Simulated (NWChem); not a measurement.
**Energy and gradient calculation of C3H6O (part 1 of 3)**

C3H6O, multiplicity 3, computed with HF/def2-SVP, UHF (NWChem 7.3.0).

The geometry comes from this level: GFN2-xTB.

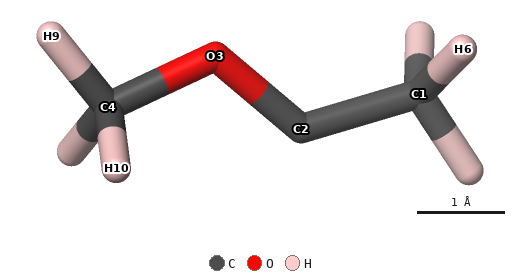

Fig. 1: The structure (stick view, seen at a tilt; atoms are numbered from 1 in the order of the input). Bond lengths as drawn: C–C 1.46 Å, C–H 1.09 to 1.10 Å and C–O 1.36 to 1.40 Å.

Input
```
start sp
title "C3H6O"
memory stack 880 mb heap 220 mb global 1100 mb

geometry units angstrom noautosym nocenter noautoz
   load sp.xyz
end

basis spherical bse
   * library def2-SVP
end

scf
   nopen 2
   uhf
   thresh 1e-08
   maxiter 80
end

task scf gradient
```

File sp.xyz
```
10
C3H6O
C     -1.256190     1.345360     0.348850
C     -0.232190     0.479900    -0.226670
O      0.267000    -0.644200     0.350580
C      1.258680    -1.339760    -0.359250
H     -1.431440     2.185780    -0.320910
H     -0.949780     1.748630     1.324330
H     -2.212010     0.818970     0.485590
H      0.884440    -1.680280    -1.331760
H      1.527990    -2.201310     0.250230
H      2.143500    -0.713100    -0.521000
```

Hardware: 1 thread of Intel Xeon (Sapphire Rapids), 16 GiB of memory available, shared host.

Launched with:
```bash
nwchem sp.nw > sp.out
```

Log
```
Northwest Computational Chemistry Package (NWChem) 7.3.0
             --------------------------------------------------------

           Job information
           ---------------

    nwchem branch   = 7.3.0
    use scalapack   = T
    input           = sp.nw
    prefix          = sp.
    data base       = ./sp.db
    status          = startup
    nproc           =        1

           Memory information
           ------------------

    heap     =     28835834 doubles =      220.0 Mbytes
    stack    =    115343359 doubles =      880.0 Mbytes
    global   =    144179200 doubles =     1100.0 Mbytes (distinct from heap & stack)
    total    =    288358393 doubles =     2200.0 Mbytes
    verify   = yes
    hardfail = no

           Directory information
           ---------------------

  0 permanent = .
  0 scratch   = .

                                NWChem Input Module
                                -------------------

                                       C3H6O
                                       -----

 Scaling coordinates for geometry "geometry" by  1.889725989
 (inverse scale =  0.529177249)

                             Geometry "geometry" -> ""
                             -------------------------

 Output coordinates in angstroms (scale by  1.889725989 to convert to a.u.)

  No.       Tag          Charge          X              Y              Z
 ---- ---------------- ---------- -------------- -------------- --------------
    1 C                    6.0000    -1.25619000     1.34536000     0.34885000
    2 C                    6.0000    -0.23219000     0.47990000    -0.22667000
    3 O                    8.0000     0.26700000    -0.64420000     0.35058000
    4 C                    6.0000     1.25868000    -1.33976000    -0.35925000
    5 H                    1.0000    -1.43144000     2.18578000    -0.32091000
    6 H                    1.0000    -0.94978000     1.74863000     1.32433000
    7 H                    1.0000    -2.21201000     0.81897000     0.48559000
    8 H                    1.0000     0.88444000    -1.68028000    -1.33176000
    9 H                    1.0000     1.52799000    -2.20131000     0.25023000
   10 H                    1.0000     2.14350000    -0.71310000    -0.52100000

      Atomic Mass
      -----------

      C                 12.000000
      O                 15.994910
      H                  1.007825

 Effective nuclear repulsion energy (a.u.)     116.1244466767

            Nuclear Dipole moment (a.u.)
            ----------------------------
        X                 Y               Z
 ---------------- ---------------- ----------------
     1.3615475748    -3.9342394329     2.3974953617

            XYZ format geometry
            -------------------
    10
 geometry
 C                    -1.25619000     1.34536000     0.34885000
 C                    -0.23219000     0.47990000    -0.22667000
 O                     0.26700000    -0.64420000     0.35058000
 C                     1.25868000    -1.33976000    -0.35925000
 H                    -1.43144000     2.18578000    -0.32091000
 H                    -0.94978000     1.74863000     1.32433000
 H                    -2.21201000     0.81897000     0.48559000
 H                     0.88444000    -1.68028000    -1.33176000
 H                     1.52799000    -2.20131000     0.25023000
 H                     2.14350000    -0.71310000    -0.52100000

 ==============================================================================
                                internuclear distances
 ------------------------------------------------------------------------------
       center one      |      center two      | atomic units |  angstroms
 ------------------------------------------------------------------------------
    2 C                |   1 C                |     2.75720  |     1.45905
    3 O                |   2 C                |     2.56753  |     1.35868
    4 C                |   3 O                |     2.65309  |     1.40396
    5 H                |   1 C                |     2.05763  |     1.08885
    6 H                |   1 C                |     2.07704  |     1.09912
    7 H                |   1 C                |     2.07816  |     1.09972
    8 H                |   4 C                |     2.07163  |     1.09626
    9 H                |   4 C                |     2.05821  |     1.08916
   10 H                |   4 C                |     2.07162  |     1.09625
 ------------------------------------------------------------------------------
                         number of included internuclear distances:          9
 ==============================================================================

 ==============================================================================
                                 internuclear angles
 ------------------------------------------------------------------------------
        center 1       |       center 2       |       center 3       |  degrees
 ------------------------------------------------------------------------------
    2 C                |   1 C                |   5 H                |   109.16
    2 C                |   1 C                |   6 H                |   111.84
    2 C                |   1 C                |   7 H                |   112.03
    5 H                |   1 C                |   6 H                |   107.91
    5 H                |   1 C                |   7 H                |   107.82
    6 H                |   1 C                |   7 H                |   107.91
    1 C                |   2 C                |   3 O                |   125.52
    2 C                |   3 O                |   4 C                |   117.04
    3 O                |   4 C                |   8 H                |   111.18
    3 O                |   4 C                |   9 H                |   106.48
    3 O                |   4 C                |  10 H                |   111.19
    8 H                |   4 C                |   9 H                |   109.58
    8 H                |   4 C                |  10 H                |   108.80
    9 H                |   4 C                |  10 H                |   109.58
 ------------------------------------------------------------------------------
                            number of included internuclear angles:         14
 ==============================================================================

 Summary of "ao basis" -> "" (spherical)
 ------------------------------------------------------------------------------
       Tag                 Description            Shells   Functions and Types
 ---------------- ------------------------------  ------  ---------------------
 *                          def2-SVP                  on all atoms

                      Basis "ao basis" -> "ao basis" (spherical)
                      -----
  [basis functions not shown]

 Summary of "ao basis" -> "ao basis" (spherical)
 ------------------------------------------------------------------------------
       Tag                 Description            Shells   Functions and Types
 ---------------- ------------------------------  ------  ---------------------
 C                          def2-SVP                 6       14   3s2p1d
 O                          def2-SVP                 6       14   3s2p1d
 H                          def2-SVP                 3        5   2s1p

                                 NWChem SCF Module
                                 -----------------

                                       C3H6O

  ao basis        = "ao basis"
  functions       =    86
  atoms           =    10
  alpha electrons =    17
  beta  electrons =    15
  charge          =   0.00
  wavefunction    = UHF
  input vectors   = atomic
  output vectors  = ./sp.movecs
  use symmetry    = F
  symmetry adapt  = F

 Summary of "ao basis" -> "ao basis" (spherical)
 ------------------------------------------------------------------------------
       Tag                 Description            Shells   Functions and Types
 ---------------- ------------------------------  ------  ---------------------
 C                          def2-SVP                 6       14   3s2p1d
 O                          def2-SVP                 6       14   3s2p1d
 H                          def2-SVP                 3        5   2s1p

 Forming initial guess at       0.0s

      Superposition of Atomic Density Guess
      -------------------------------------

 Sum of atomic energies:        -190.56125950

      Non-variational initial energy
      ------------------------------

 Total energy =    -192.662580
 1-e energy   =    -487.038157
 2-e energy   =     178.251131
 HOMO         =      -0.171012
 LUMO         =      -0.042843

 Starting SCF solution at       0.2s

 ----------------------------------------------
         Quadratically convergent UHF

 Convergence threshold     :          1.000E-08
 Maximum no. of iterations :           80
 Integral*density screening:          1.000E-10
 ----------------------------------------------

              iter       energy          gnorm     gmax       time
             ----- ------------------- --------- --------- --------
                 1     -191.6218279672  5.82D-01  8.70D-02      0.7
                 2     -191.7011232629  5.46D-02  1.17D-02      2.3
                 3     -191.7018435674  1.46D-03  2.07D-04      4.2
                 4     -191.7018443532  1.07D-06  1.44D-07      7.9
                 5     -191.7018443532  9.37D-10  1.54D-10     11.4

       Final UHF  results
       ------------------

         Total SCF energy =   -191.701844353211
      One electron energy =   -490.019238166730
      Two electron energy =    182.192947136784
 Nuclear repulsion energy =    116.124446676735

                       Sz =      1.0000
                 Sz(Sz+1) =      2.0000
                      S^2 =      2.0131

        Time for solution =     11.2s

          Final alpha eigenvalues
          -----------------------

              1
    1  -20.5717
    2  -11.2861
    3  -11.2856
    4  -11.2338
    5   -1.3946
    6   -1.0345
    7   -0.9278
    8   -0.7927
    9   -0.6720
   10   -0.6571
   11   -0.6489
   12   -0.5863
   13   -0.5563
   14   -0.5316
   15   -0.4991
   16   -0.4105
   17   -0.3115
   18    0.1965
   19    0.1982
   20    0.2571
   21    0.2585
   22    0.2602
   23    0.2833
   24    0.3034
   25    0.4189
   26    0.4513
   27    0.5832

          Final beta eigenvalues
          ----------------------

              1
    1  -20.5628
    2  -11.2858
    3  -11.2357
    4  -11.2334
    5   -1.3633
    6   -0.9891
    7   -0.9245
    8   -0.7273
    9   -0.6308
   10   -0.6307
   11   -0.5863
   12   -0.5565
   13   -0.5468
   14   -0.5035
   15   -0.4569
   16    0.1266
   17    0.1925
   18    0.2008
   19    0.2160
   20    0.2612
   21    0.2638
   22    0.2649
   23    0.3119
   24    0.3177
   25    0.4494
   26    0.4920
   27    0.6264

                    UHF Final Alpha Molecular Orbital Analysis
                    ------------------------------------------

 Vector    5  Occ=1.000000D+00  E=-1.394557D+00
              MO Center=  3.2D-01, -5.6D-01,  1.7D-01, r^2= 6.5D-01
   Bfn.  Coefficient  Atom+Function         Bfn.  Coefficient  Atom+Function
  ----- ------------  ---------------      ----- ------------  ---------------
    30      0.525431   3 O  s                31      0.350057   3 O  s
    29      0.264571   3 O  s                16      0.189817   2 C  s

 Vector    6  Occ=1.000000D+00  E=-1.034547D+00
              MO Center= -5.2D-01,  5.9D-01,  1.1D-01, r^2= 2.4D+00
   Bfn.  Coefficient  Atom+Function         Bfn.  Coefficient  Atom+Function
  ----- ------------  ---------------      ----- ------------  ---------------
    16      0.366294   2 C  s                 2      0.355981   1 C  s
    44     -0.191704   4 C  s                 1     -0.183814   1 C  s
    15     -0.170449   2 C  s                17      0.150468   2 C  s
```

The NWChem run behind this (10 atoms in its input) took 14 s of wall time on one thread of Intel Xeon Platinum 8488C (Sapphire Rapids). The machine was shared, so the time is rough.
